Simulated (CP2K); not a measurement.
# SnO (tin(ii) oxide): HF/3-21G

Aim: the vertical electron affinity of SnO (tin(ii) oxide) at HF/3-21G, from 2 runs. 

The results are computed with CP2K 2026.2.

6 further runs of the same task are left out: 3 that didn't finish, 3 set aside as unsound or not needed.

## (1) Starting point

SnO has 2 atoms, charge 0, and is taken as a singlet. SMILES: `[O]=[Sn]`. Geometry: relaxed at PBE0-D4/def2-TZVP.

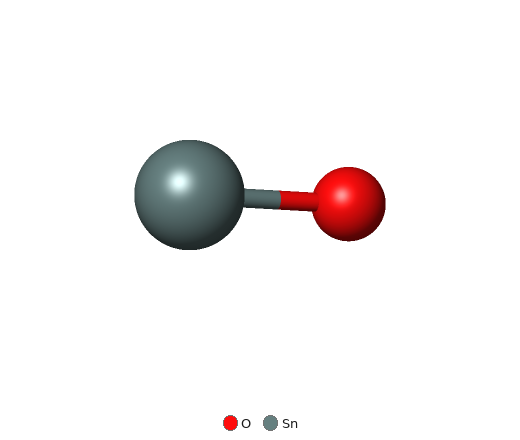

The structure, seen from a chosen angle (oxygen red, tin teal).

## (2) A single-point energy at HF/3-21G

File molecule.xyz:

```xyz
2

O      0.000000     0.000000    -0.007080
Sn     0.000000     0.000000     1.810660
```

File molecule.inp:

```
&FORCE_EVAL
 METHOD Quickstep
 &DFT
  BASIS_SET_FILE_NAME ./3_21g.basis
  POTENTIAL_FILE_NAME POTENTIAL
  &QS
   METHOD GAPW
   EPS_DEFAULT 1.0E-10
  &END
  &MGRID
   CUTOFF 280
   REL_CUTOFF 50
   NGRIDS 4
  &END
  &POISSON
   PERIODIC NONE
   POISSON_SOLVER WAVELET
  &END
  &SCF
   SCF_GUESS ATOMIC
   EPS_SCF 1.0E-07
   MAX_SCF 150
   ADDED_MOS 10
   &DIAGONALIZATION
    ALGORITHM STANDARD
   &END
   &MIXING
    METHOD DIRECT_P_MIXING
    ALPHA 0.4
   &END
  &END
  &XC
   &XC_FUNCTIONAL NONE
   &END
   &HF
    FRACTION 1
    &SCREENING
     EPS_SCHWARZ 1.0E-10
    &END
    &MEMORY
     MAX_MEMORY 1050
    &END
   &END
  &END
  &PRINT
   &MOMENTS
    PERIODIC F
    REFERENCE COM
    MAX_MOMENT 1
   &END
   &MO ON
    ENERGIES T
    OCCUPATION_NUMBERS T
    NDIGITS 6
    &EACH
     QS_SCF 0
    &END
    ADD_LAST NUMERIC
   &END
   &LOWDIN ON
   &END
   &HIRSHFELD OFF
   &END
  &END
 &END
 &SUBSYS
  &CELL
   ABC 11.8 11.8 11.8
   PERIODIC NONE
  &END
  &TOPOLOGY
   COORD_FILE_NAME molecule.xyz
   COORD_FILE_FORMAT XYZ
   &CENTER_COORDINATES
   &END
  &END
  &KIND O
   BASIS_SET 3-21G
   POTENTIAL ALL
   LEBEDEV_GRID 194
   RADIAL_GRID 100
  &END
  &KIND Sn
   BASIS_SET 3-21G
   POTENTIAL ALL
   LEBEDEV_GRID 194
   RADIAL_GRID 100
   &POTENTIAL
    10 20 20
    0.50000000 0
   &END
  &END
 &END
&END

&GLOBAL
 PROJECT molecule
 RUN_TYPE ENERGY
 PRINT_LEVEL MEDIUM
&END
```

Command:

```console
$ OMP_NUM_THREADS=1 cp2k.psmp -i molecule.inp -o molecule.out
```

The log of the run:

```text
CP2K| version string:                                       CP2K version 2026.2
 CP2K| Input file name                                              molecule.inp

 GLOBAL| Basis set file name                                       ./3_21g.basis
 GLOBAL| Potential file name                                           POTENTIAL
 GLOBAL| Coordinate file name                                       molecule.xyz
 GLOBAL| Method name                                                        CP2K
 GLOBAL| Project name                                                   molecule
 GLOBAL| Run type                                                         ENERGY
 GLOBAL| FFT library                                                       FFTW3
 GLOBAL| Diagonalization library                                       ScaLAPACK
 GLOBAL| Global print level                                               MEDIUM
 GLOBAL| Total number of message passing processes                             1
 GLOBAL| Number of threads for this process                                    1
 GLOBAL| CPU model name                                                  UNKNOWN

 CELL| Volume [angstrom^3]:                                          1643.032000
 CELL| Vector a [angstrom]:      11.800     0.000     0.000   |a| =    11.800000
 CELL| Vector b [angstrom]:       0.000    11.800     0.000   |b| =    11.800000
 CELL| Vector c [angstrom]:       0.000     0.000    11.800   |c| =    11.800000
 CELL| Angle (b,c), alpha [degree]:                                    90.000000
 CELL| Angle (a,c), beta  [degree]:                                    90.000000
 CELL| Angle (a,b), gamma [degree]:                                    90.000000
 CELL| Numerically orthorhombic:                                             YES
 CELL| Periodicity                                                          NONE

 GENERATE|  Preliminary Number of Bonds generated:                             0
 GENERATE|  Achieved consistency in connectivity generation.

 DFT| Spin restricted Kohn-Sham (RKS) calculation                            RKS
 DFT| Multiplicity                                                             1
 DFT| Number of spin states                                                    1
 DFT| Charge                                                                   0
 DFT| Self-interaction correction (SIC)                                       NO
 DFT| Cutoffs: density                                              1.000000E-10
 DFT|          gradient                                             1.000000E-10
 DFT|          tau                                                  1.000000E-10
 DFT|          cutoff_smoothing_range                               0.000000E+00
 DFT| XC density smoothing                                                  NONE
 DFT| XC derivatives                                                          PW

 FUNCTIONAL| NO EXCHANGE-CORRELATION FUNCTIONAL USED.

 QS| Method:                                                                GAPW
 QS| Density plane wave grid type                        NON-SPHERICAL FULLSPACE
 QS| Number of grid levels:                                                    4
 QS| Density cutoff [a.u.]:                                                140.0
 QS| Multi grid cutoff [a.u.]: 1) grid level                               140.0
 QS|                           2) grid level                                46.7
 QS|                           3) grid level                                15.6
 QS|                           4) grid level                                 5.2
 QS| Grid level progression factor:                                          3.0
 QS| Relative density cutoff [a.u.]:                                        25.0
 QS| Interaction thresholds: eps_pgf_orb:                                1.0E-05
 QS|                         eps_filter_matrix:                          0.0E+00
 QS|                         eps_core_charge:                            1.0E-12
 QS|                         eps_rho_gspace:                             1.0E-10
 QS|                         eps_rho_rspace:                             1.0E-10
 QS|                         eps_gvg_rspace:                             1.0E-05
 QS|                         eps_ppl:                                    1.0E-02
 QS|                         eps_ppnl:                                   1.0E-07
 QS| GAPW|      One center basis from orbital basis primitives
 QS| GAPW|                   eps_fit:                                    1.0E-04
 QS| GAPW|                   eps_iso:                                    1.0E-12
 QS| GAPW|                   eps_svd:                                    1.0E-08
 QS| GAPW|                   eps_cpc:                                    1.0E-10
 QS| GAPW|   atom-r-grid: quadrature:                                     GC_LOG
 QS| GAPW|      atom-s-grid:  max l :                                          4
 QS| GAPW|      max_l_rho0 :                                                   2

 ATOMIC KIND INFORMATION

  1. Atomic kind: O                                     Number of atoms:       1

     Orbital Basis Set                                                     3-21G

       Number of orbital shell sets:                                           3
       Number of orbital shells:                                               5
       Number of primitive Cartesian functions:                                6
       Number of Cartesian basis functions:                                    9
[... 134 lines left out ...]
 Number of electrons:                                                         58
 Number of occupied orbitals:                                                 29
 Number of molecular orbitals:                                                39

 Number of orbital functions:                                                 40
 Number of independent orbital functions:                                     40

 SCF WAVEFUNCTION OPTIMIZATION

  Step     Update method      Time    Convergence         Total energy    Change
  ------------------------------------------------------------------------------

     1 P_Mix/Diag. 0.40E+00    1.9     0.29118890     -6070.4494610560 -6.07E+03
     2 P_Mix/Diag. 0.40E+00    0.5     0.24691328     -6070.4904767514 -4.10E-02
     3 P_Mix/Diag. 0.40E+00    0.5     0.16446382     -6070.5445207305 -5.40E-02
     4 P_Mix/Diag. 0.40E+00    0.5     0.10661403     -6070.5928231999 -4.83E-02
     5 P_Mix/Diag. 0.40E+00    0.5     0.06943421     -6070.6278618958 -3.50E-02
     6 DIIS/Diag.  0.83E-02    0.5     0.05251220     -6070.6512062574 -2.33E-02
     7 DIIS/Diag.  0.41E-02    0.5     0.00176348     -6070.6899154623 -3.87E-02
     8 DIIS/Diag.  0.39E-02    0.5     0.00207771     -6070.6899135161  1.95E-06
     9 DIIS/Diag.  0.11E-02    0.5     0.00126733     -6070.6899206847 -7.17E-06
    10 DIIS/Diag.  0.56E-03    0.5     0.00054598     -6070.6899224376 -1.75E-06
    11 DIIS/Diag.  0.36E-04    0.5     0.00004768     -6070.6899226257 -1.88E-07
    12 DIIS/Diag.  0.16E-04    0.5     0.00001437     -6070.6899226295 -3.80E-09
    13 DIIS/Diag.  0.70E-06    0.5     0.00000087     -6070.6899226297 -2.17E-10
    14 DIIS/Diag.  0.14E-06    0.5     0.00000028     -6070.6899226297 -1.18E-11
    15 DIIS/Diag.  0.45E-07    0.5     0.00000003     -6070.6899226297 -9.09E-13

  *** SCF run converged in    15 steps ***

  Electronic density on regular grids:        -29.9023103243       28.0976896757
  Core density on regular grids:               58.0000000000        0.0000000000
  Hard and soft densities (Lebedev):          -60.6937116133      -32.5960198028
  Total Rho_soft + Rho1_hard - Rho1_soft      -58.0000021348
  Total charge density (r-space):              -0.0000021348
  Total Rho_soft + Rho0_soft (g-space):        -0.0000024427

  Overlap energy of the core charge distribution:               0.00000008663331
  Self energy of the core charge distribution:              -1483.38407909725947
  Core Hamiltonian energy:                                  -5185.52056522953626
  Hartree energy:                                             194.38080175644953
  Exchange-correlation energy:                                  0.00000000000000
  Hartree-Fock Exchange energy:                              -166.88832895421552

  GAPW| Exc from hard and soft atomic rho1:                     0.00000000000000
  GAPW| local Eh = 1 center integrals:                        570.72224880819579

  Total energy:                                             -6070.68992262973188

 MO| EIGENVALUES AND OCCUPATION NUMBERS
 MO|
 MO|  Index      Eigenvalue [a.u.]        Eigenvalue [eV]             Occupation
 MO|      1           -1034.874231          -28160.359952               2.000000
 MO|      2            -156.219083           -4250.937442               2.000000
 MO|      3            -145.364122           -3955.558926               2.000000
[... 35 lines of this table left out ...]
 MO|     39               2.043287              55.600668               0.000000
 MO| Sum:                                                              58.000000
 MO| E(Fermi):           -0.361435 a.u.         -9.835143 eV
 MO| Band gap:            0.394339 a.u.         10.730521 eV

 !-----------------------------------------------------------------------------!
                     Mulliken Population Analysis

 #  Atom  Element  Kind  Atomic population                           Net charge
       1     O        1          8.750622                             -0.750622
       2     Sn       2         49.249378                              0.750622
 # Total charge                             58.000000                 -0.000000

 !-----------------------------------------------------------------------------!

 LOWDIN POPULATION ANALYSIS

 #  Atom  Element  Kind  Atomic population                           Net charge
       1     O        1          8.629774                             -0.629774
       2     Sn       2         49.370226                              0.629774
 # Total charge                             58.000000                 -0.000000

 ELECTRIC/MAGNETIC MOMENTS
  Reference Point [Bohr]             11.14938418     11.14938418     12.45892187
  Charges
    Electronic=    -58.00000000    Core=    58.00000000    Total=     0.00000000
  Dipoles are based on the traditional operator.
  Dipole moment [Debye]
    X= -0.3179340E-09 Y= -0.3178764E-09 Z=  0.3781374E+01  Total=      3.7813739

 ENERGY| Total FORCE_EVAL ( QS ) energy [hartree]          -6070.689922629731882

 MEMORY| Estimated peak process memory [MiB]                                 659

 -------------------------------------------------------------------------------
 ----                             MULTIGRID INFO                            ----
 -------------------------------------------------------------------------------
 count for grid        1:           6707          cutoff [a.u.]          140.00
 count for grid        2:            425          cutoff [a.u.]           46.67
 count for grid        3:            129          cutoff [a.u.]           15.56
 count for grid        4:             33          cutoff [a.u.]            5.19
 total gridlevel count  :           7294

 -------------------------------------------------------------------------------
 -                                                                             -
 -                                T I M I N G                                  -
 -                                                                             -
 -------------------------------------------------------------------------------
 SUBROUTINE                       CALLS  ASD         SELF TIME        TOTAL TIME
                                MAXIMUM       AVERAGE  MAXIMUM  AVERAGE  MAXIMUM
 CP2K                                 1  1.0    0.016    0.016    9.316    9.316
 qs_energies                          1  2.0    0.000    0.000    8.946    8.946
 scf_env_do_scf                       1  3.0    0.000    0.000    8.802    8.802
 scf_env_do_scf_inner_loop           15  4.0    0.001    0.001    8.802    8.802
 qs_ks_update_qs_env                 15  5.0    0.000    0.000    7.420    7.420
 rebuild_ks_matrix                   15  6.0    0.000    0.000    7.419    7.419
 qs_ks_build_kohn_sham_matrix        15  7.0    0.002    0.002    7.419    7.419
 fft_wrap_pw1pw2                    200  9.2    0.002    0.002    4.185    4.185
 fft_wrap_pw1pw2_140                107 10.0    0.042    0.042    3.939    3.939
 pw_poisson_solve                    15  8.0    0.116    0.116    3.809    3.809
 fft3d_s                            201 11.2    2.506    2.506    2.514    2.514
 ps_wavelet_solve                    15  9.0    1.865    1.865    1.883    1.883
 qs_rho_update_rho_low               16  5.0    0.000    0.000    1.503    1.503
 calculate_rho_elec                  16  6.0    0.080    0.080    1.500    1.500
 density_rs2pw                       16  7.0    0.001    0.001    1.372    1.372
 -------------------------------------------------------------------------------

 -------------------------------------------------------------------------------
```

Wall time 9.6 s (1 thread of Arm Neoverse V2, shared host); peak memory 0.69 GiB.

(Part 1 of 2 ends here.)
